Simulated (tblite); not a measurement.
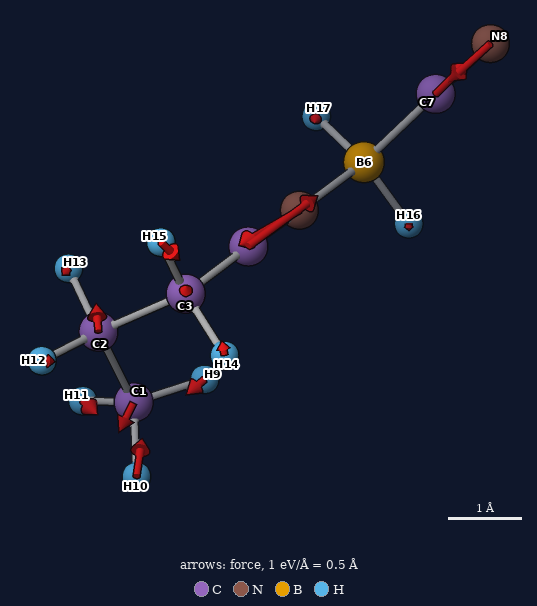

Starting geometry of C5H9BN2 with the computed forces as red arrows. Style: ball-and-stick. Shown from a free direction.

Computed with GFN2-xTB geometry optimisation, gas phase (tblite 0.8.0). 

Is this structure relaxed? If not, where do the atoms go?

Answer. It isn't relaxed: the largest force vector, on a C atom, is 2.92 eV/Å. The final displacements have little in common with the starting forces (cosine between the two patterns 0.18). After 85 geometry steps the energy has fallen by 7.82 kcal/mol. The largest move after the best rigid fit is that of an H atom, 0.68 Å. Largest moves by element: H 0.68 Å, N 0.30 Å, C 0.16 Å, B 0.09 Å. Among the contacts that change: C–H 1.134 → 1.088 Å, C–N 1.180 → 1.149 Å, C–H 1.109 → 1.087 Å, B–N 1.494 → 1.473 Å. Among the angles between lasting bonds that change: N–B–C 109.8° → 105.0°, C–C–H 112.9° → 108.2°, C–C–H 105.1° → 109.3°. Among other motions, groups turn about C–C by about 25°.

Cost: the GFN2-xTB geometry optimisation behind this (17 atoms in its input) took 0.81 s of wall time on one thread of Arm Neoverse N1, with a peak memory of 0.18 GiB. The host was shared with other jobs.
